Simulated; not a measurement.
System: 1 ML Cr on Cu(111), fcc site, 2 substrate layers.

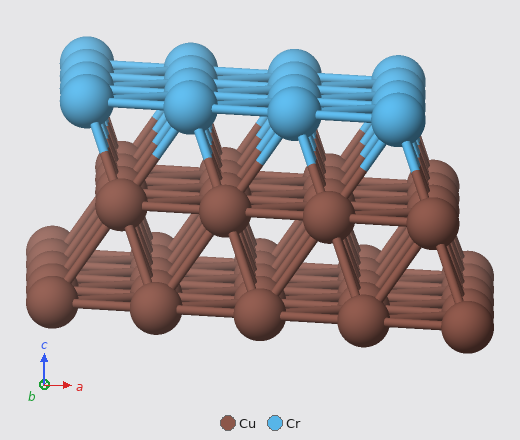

The structure (copper brown, chromium blue). 4×2×1 cells are drawn. Some periodic images of atoms are drawn too.

The cell holds 6 atoms: 4 Cu and 2 Cr. Cell: a = 2.556 Å, b = 5.112 Å, c = 18.177 Å, α = 90.0°, β = 90.0°, γ = 120.0°. pseudomorphic film on a typed substrate lattice, hard-sphere layer spacings, unrelaxed, 14 A of vacuum. Vacuum lies along c.

```xyz
6
Lattice="2.5562 0.0000 0.0000 -2.5562 4.4275 0.0000 0.0000 0.0000 18.1766" Properties=species:S:1:pos:R:3
Cu    0.0000    0.0000    7.0000
Cu   -1.2781    2.2137    7.0000
Cu    1.2781    0.7379    9.0871
Cu    0.0000    2.9516    9.0871
Cr    0.0000    1.4758   11.1766
Cr   -1.2781    3.6895   11.1766
```

Level of theory: PBE; plane-wave spin-polarised DFT, collinear, PAW, self-consistent single point; PAW set soft_1. Run with cutoff 420 eV, 16×8×1 k-mesh, Fermi-Dirac occupations, smearing width 0.1 eV, search for lower states off, initial order antiferro q=(0,1/2,0) +-, supercell matrix ([1, 0, 0], [0, 2, 0], [0, 0, 1]), start orbitals atoms, PAW set soft 1, starting moments 0 0 0 0 2.5 -2.5 μB. Functional: PBE. The program's own search for lower states was off in the run that this rests on.

Q: Predict the site moment.

Opposed moments of equal size cancel, so the cell has no net moment. Symmetry leaves 3 kinds of site among the 6 atoms, and equivalent atoms carry values of equal size. Of the site moment by atom, the largest in size is 2.30 μB, on Cr5.

Site moment by atom:

```tsv
atom	site moment (μB)
Cu1	0.00
Cu2	0.00
Cu3	0.02
Cu4	-0.02
Cr5	2.30
Cr6	-2.30
```

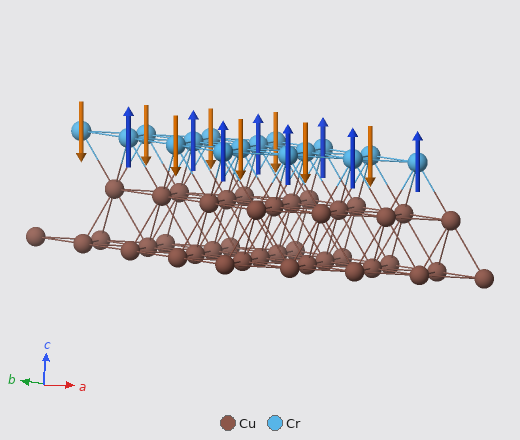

Site moment as arrows, the longest 2.30 μB. Up and down stand for the sign. Arrows give size and sign along the axis of quantisation, drawn up and down the page. The two directions have two colours. 4×2×1 cells are drawn.

[Logs and program files are shortened in this print: banners, set-up blocks, solver, clock and traceback lines can be left out without a mark of their own.]

The run (SCF, PBE, spin-polarised, CrCu2, 6 atoms, k-mesh 16×8×1, cutoff 420 eV) took 16 s on 4 threads of Arm Neoverse V2, shared host.

[Logs are printed without paths, hosts, clocks, repeated set-up lines and the standing remarks that a program may print on its own settings, such as how far it seeks lower states.]

[Hosts, paths, dates, database ids (printed as entryN), source tags and the programs' standing remarks are cut or masked in the printed files.]

[Where a cell is said to come from a database of computed structures, the database is the Materials Project.]
